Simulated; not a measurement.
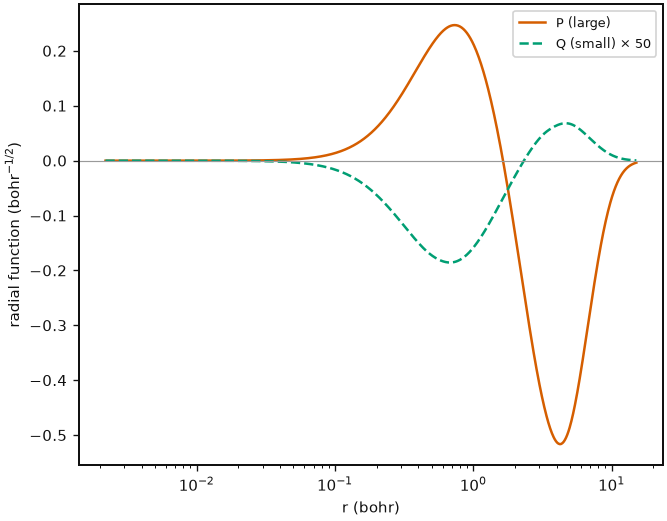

V²⁺ (Z = 23, 21 electrons); electrons: [Ne] 3s2 3p5.5 3d3 4d0.5 (open shells shared over both j by 2j + 1). Computed with the in-house radial solver: Dirac Kohn-Sham, B86b exchange with PBE correlation, spin-unpolarised, spherical densities, finite nucleus.

The plot shows the large and small radial components of one occupied spinor.

Which spinor (n, l, j) is it?

Answer. It is 4d5/2. The spinor has κ = −3: the large component has l = 2 and 1 radial node (r = 1.64 bohr), the small one has l = 3. The small component carries 0.0019 % of the norm; ⟨r⟩ = 4.65 bohr and the eigenvalue is −8.53 eV. The nodes of P give n − l − 1 and its extent picks the shell; Q has as many nodes as P for κ < 0 and one more for κ > 0.

Cost: the run behind this needed 0.09 s (wall time) on one thread (processor not recorded).
